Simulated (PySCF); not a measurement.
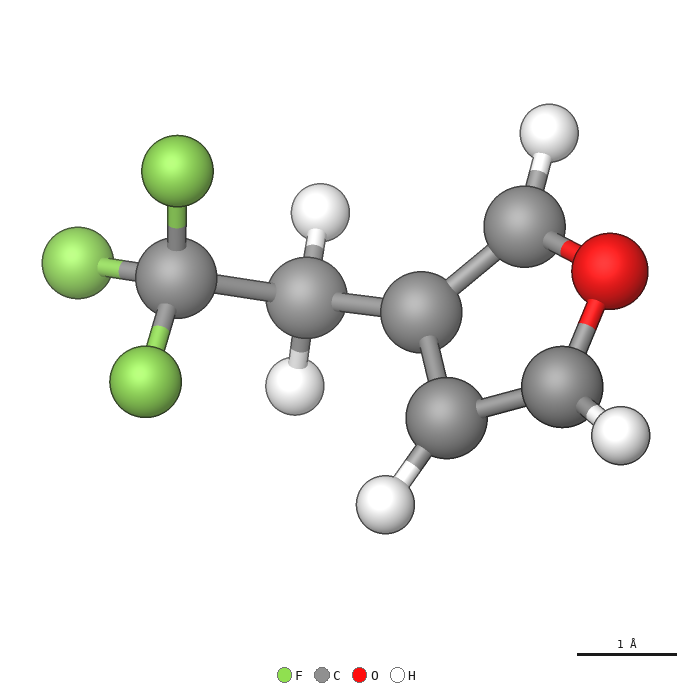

Rendered structure (ball-and-stick style).

Question: Give the formula.

Answer: C6H5F3O, 15 atoms: 6 carbon, 5 hydrogen, 3 fluorine and 1 oxygen.

Question: What is its SMILES?

Answer: FC(F)(F)Cc1ccoc1

Question: Count the bonded pairs by element.

Answer: 5 C–C, 5 C–H, 3 C–F, 2 C–O.

Question: Does it have rings?

Answer: Independent rings (smallest set): 1 of 5 members, 1 of them aromatic.

The parts below concern this one geometry. Atoms keep their numbers from picture to picture. Computed geometry: PBE0-D3(BJ)/def2-SVP optimisation. No frequency run is at hand to confirm it as a minimum.

## Symmetry

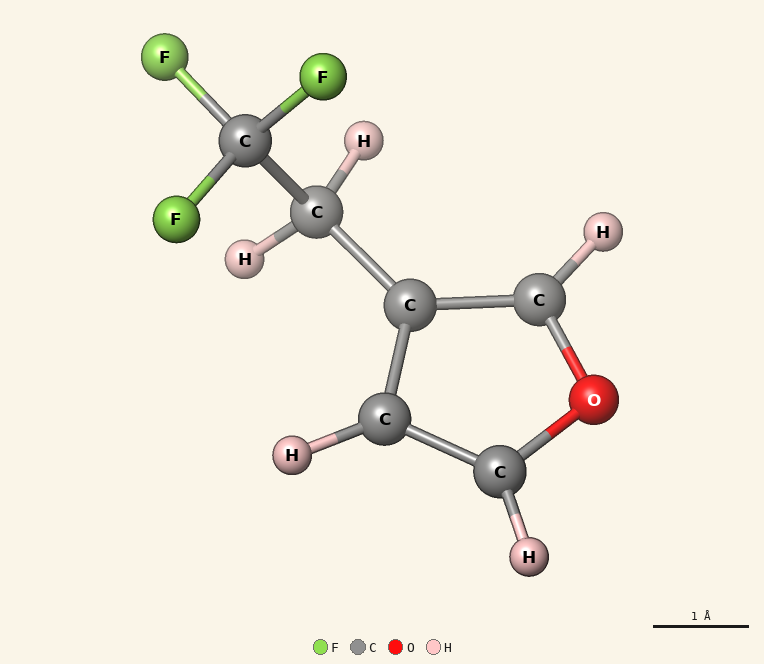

Distant atoms are faded towards the background colour. No frequency run is at hand to confirm it as a minimum. Masses are those of the most abundant isotopes; constants are for the rigid equilibrium geometry.

Question: Classify the rotor and give the rotational constants (cm⁻¹).

Answer: An asymmetric top (C1): A = 0.110, B = 0.0261, C = 0.0243 cm⁻¹. Ray's parameter κ is −0.96, close to the prolate limit.

## Charges

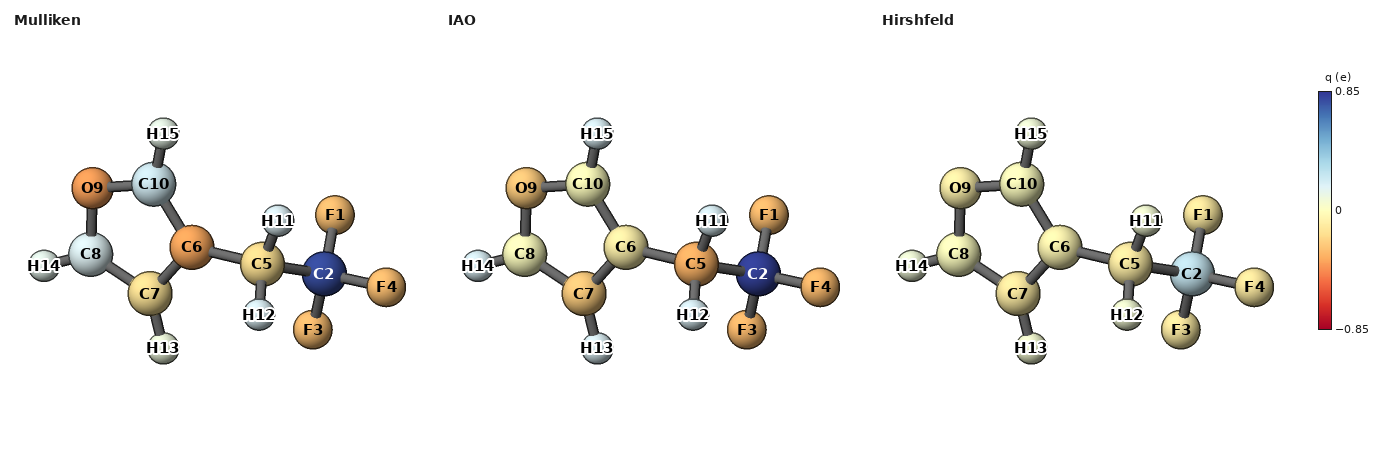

Atomic charges of one calculation by 3 schemes, on one colour scale. No frequency run is at hand to confirm it as a minimum. Level of theory: PBE0/pcSseg-1 in dichloromethane (IEF-PCM) (PySCF 2.14.0).

Question: On which atom do the schemes disagree most?

Answer: On C2 (from 0.26 to 0.81 e).

List the charges (e), one line for each set of equivalent atoms.

```json
{"atom": "F1", "Mulliken": "−0.27", "IAO": "−0.29", "Hirshfeld": "−0.10"}
{"atom": "C2", "Mulliken": "0.78", "IAO": "0.81", "Hirshfeld": "0.26"}
{"atom": "F3", "Mulliken": "−0.28", "IAO": "−0.29", "Hirshfeld": "−0.09"}
{"atom": "F4", "Mulliken": "−0.28", "IAO": "−0.29", "Hirshfeld": "−0.10"}
{"atom": "C5", "Mulliken": "−0.15", "IAO": "−0.31", "Hirshfeld": "−0.09"}
{"atom": "C6", "Mulliken": "−0.35", "IAO": "−0.07", "Hirshfeld": "−0.05"}
{"atom": "C7", "Mulliken": "−0.14", "IAO": "−0.23", "Hirshfeld": "−0.10"}
{"atom": "C8", "Mulliken": "0.16", "IAO": "0.00", "Hirshfeld": "0.00"}
{"atom": "O9", "Mulliken": "−0.37", "IAO": "−0.24", "Hirshfeld": "−0.07"}
{"atom": "C10", "Mulliken": "0.21", "IAO": "0.00", "Hirshfeld": "0.00"}
{"atom": "H11", "Mulliken": "0.17", "IAO": "0.18", "Hirshfeld": "0.07"}
{"atom": "H12", "Mulliken": "0.18", "IAO": "0.18", "Hirshfeld": "0.06"}
{"atom": "H13", "Mulliken": "0.09", "IAO": "0.18", "Hirshfeld": "0.06"}
{"atom": "H14", "Mulliken": "0.13", "IAO": "0.18", "Hirshfeld": "0.07"}
{"atom": "H15", "Mulliken": "0.12", "IAO": "0.18", "Hirshfeld": "0.07"}
```

## NMR shielding

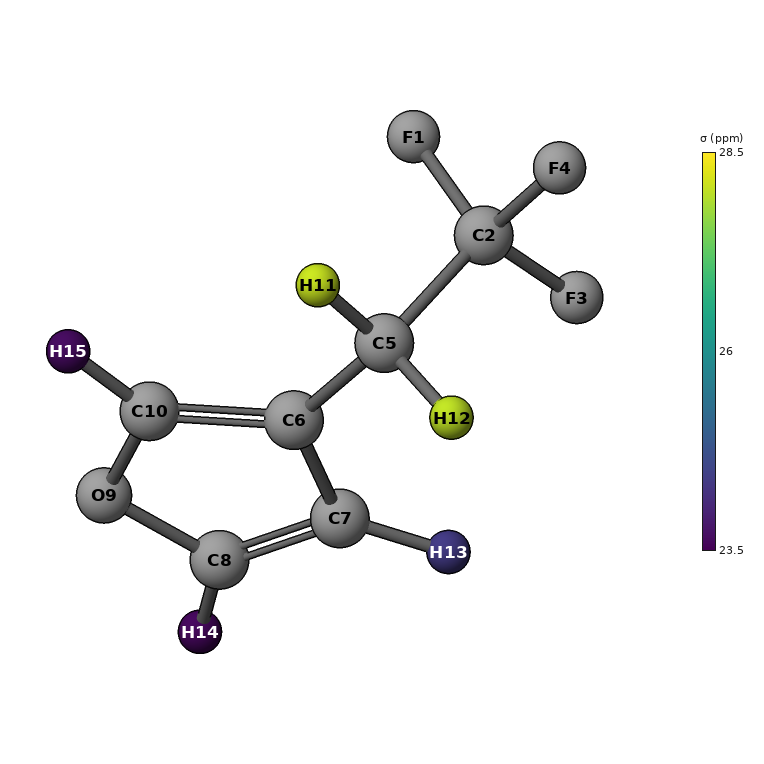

Atoms are coloured by their isotropic NMR shieldings (H only, the others grey). No frequency run is at hand to confirm it as a minimum. Level of theory: GIAO PBE0/pcSseg-1 NMR shielding, non-relativistic, IEF-PCM tetrahydrofuran (PySCF 2.14.0).

Give the isotropic NMR shieldings of the H atoms atom by atom.

```
atom  σ (ppm)
 H11    28.06
 H12    28.01
 H13    24.37
 H14    23.63
 H15    23.66
```

## Excitation

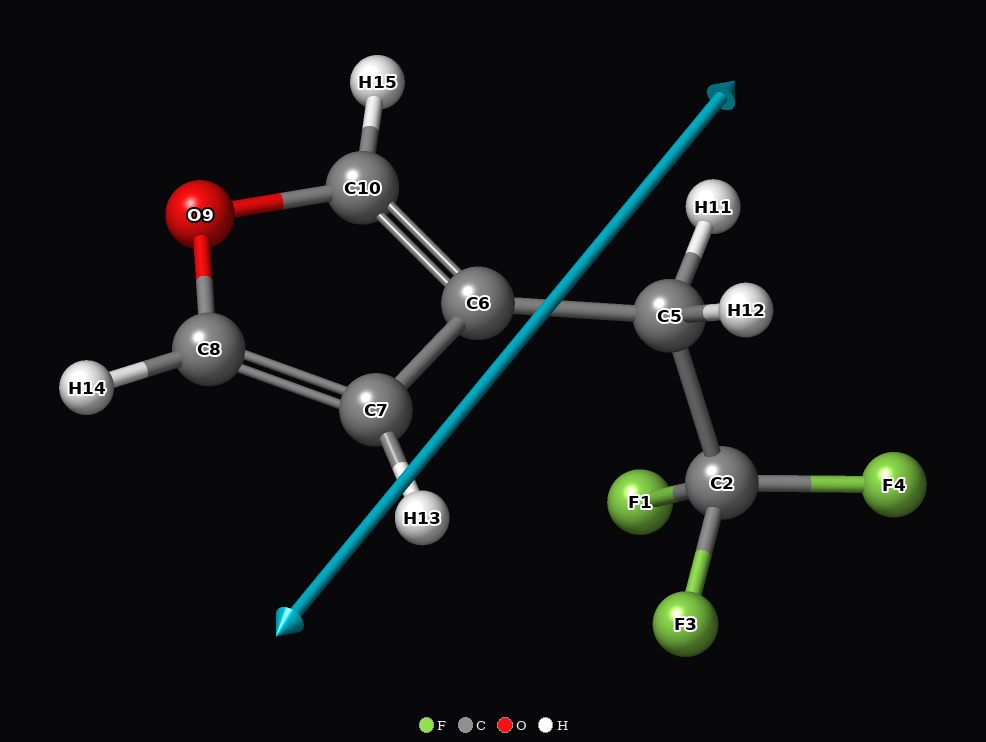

The double arrow shows the direction of the transition dipole to excited singlet state 1 (its length means nothing). No frequency run is at hand to confirm it as a minimum. Method: TDDFT CAM-B3LYP/def2-SVPD, vertical, IEF-PCM dichloromethane (non-equilibrium linear response), core orbitals frozen in the response (PySCF 2.14.0).

Question: How is the transition polarised?

Answer: Nearly parallel to the C6–C7 bond.

Question: Where does the transition lie, and how strong is it?

Answer: 6.17 eV (201 nm), oscillator strength 0.19, mainly HOMO → LUMO (weight 0.96); transition dipole 2.83 D.

Mulliken values depend strongly on the basis set and can even reverse the polarity of a bond.

Wall-clock times with 15 atoms in the input: PBE0/pcSseg-1 NMR shielding (2 runs), 66 to 74 s each; TDDFT CAM-B3LYP/def2-SVPD, 84 s; PBE0-D3(BJ)/def2-SVP geometry optimisation, 5.7 min. They ran on one thread (processor not recorded). The times give a sense of scale, and aren't a controlled comparison.
